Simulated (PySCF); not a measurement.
AlH11O3Si4 (SMILES [OH][Al]([OH])[O][Si]([SiH3])([SiH3])[SiH3])

```xyz
19

Si    0.6881   -1.6859   -1.2582
Si    0.1220    0.4214   -0.3668
Si   -1.3692    1.4666   -1.8495
Si    2.0812    1.7101   -0.2365
O    -0.5740    0.3093    1.1486
Al   -0.9729   -0.9004    2.2712
O    -1.6366   -0.5603    3.7873
O    -0.6559   -2.4866    1.7772
H    -0.5190   -2.5468   -1.4428
H     1.6942   -2.3911   -0.4074
H     1.3017   -1.4377   -2.6039
H    -0.7262    1.5866   -3.1962
H    -2.6272    0.6664   -1.9905
H    -1.7342    2.8363   -1.3687
H     1.7855    3.0936    0.2525
H     3.0629    1.0790    0.7029
H     2.7126    1.8043   -1.5908
H    -1.8364    0.3168    4.1171
H    -0.8174   -3.2839    2.2825
```

Geometry: PBE0-D3(BJ)/def2-SVP.

The calculation used PBE0/pcSseg-1, SCF density, gas phase, non-relativistic in PySCF 2.14.0.

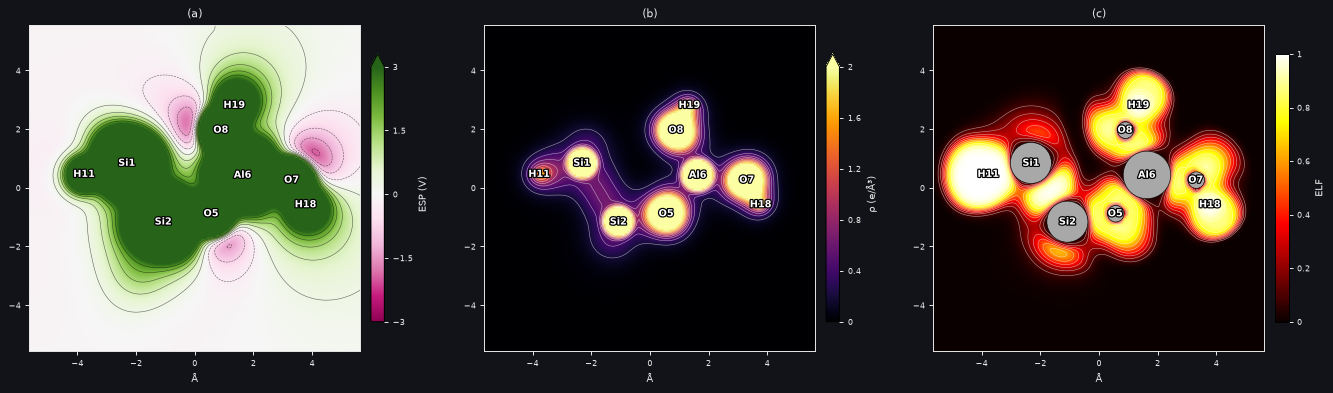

Figure 1. (a) molecular electrostatic potential; (b) total electron density; (c) ELF on the plane of atoms O7, Al6 and O8. Grey discs cover the atomic cores in the ELF map.

> Describe what can be read from this map.

- Atoms in the plane: Si, O, Al and H.
- Si–O (1.67 Å): ρ at the midpoint is about 1 e/Å³; the ELF peaks at about 0.85 between the atoms; a shared but strongly polarised pair.
- Al–O (1.69 Å): ρ at the midpoint is about 0.89 e/Å³; the ELF peaks at about 0.85 in the valence shell of O, 0.6 Å from its nucleus, and is about 0.45 at the midpoint.
- Si–Si (2.36 Å): ρ at the midpoint is about 0.63 e/Å³; the ELF peaks at about 1 between the atoms, as expected for localised, covalent bonding.
- O–H (0.96 Å): ρ is about 3.7 e/Å³ halfway; the ELF climbs to about 1 towards the hydrogen, as it does in any bond to H; an ordinary covalent bond to hydrogen.
- Si–H (1.50 Å): ρ at the midpoint is about 0.75 e/Å³; the ELF climbs to about 1 towards the hydrogen.
- The ELF also peaks beside O5 and O7, away from the bonds: lone-pair regions.
- In this plane, outside the dense part of the molecule, the potential is most negative (−2.0 V) near O7.

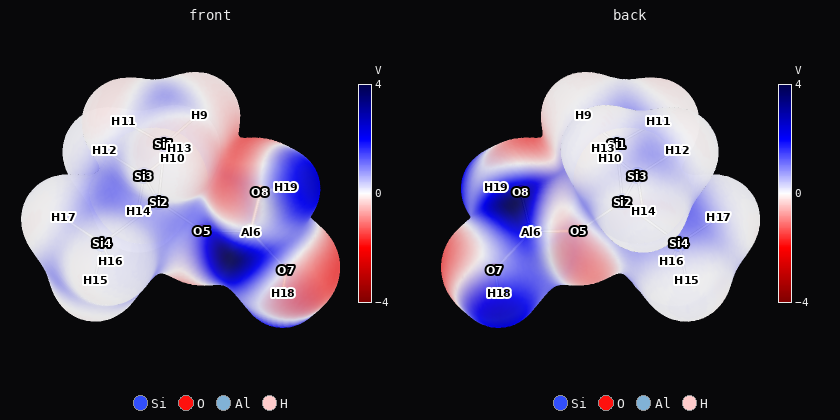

Figure 2. The molecular electrostatic potential painted on the density surface at 0.002 e/bohr³, seen from the front and from behind; the colour scale runs from red (negative) to blue (positive).

> Where is the surface potential most negative and most positive?

The most negative region (about −1.3 V) lies over O7, the most positive (about +3.6 V) over Al6. O7 is a likely acceptor of a hydrogen bond.

> How polar is the molecule by this calculation?

Its dipole moment is 1.91 D.

Cost: the PBE0/pcSseg-1 NMR shielding run behind this (19 atoms in its input) took 59 s (wall time) on one thread of AMD EPYC 7R43, with a peak memory of 1.5 GiB. The host was shared, so the time is rough.
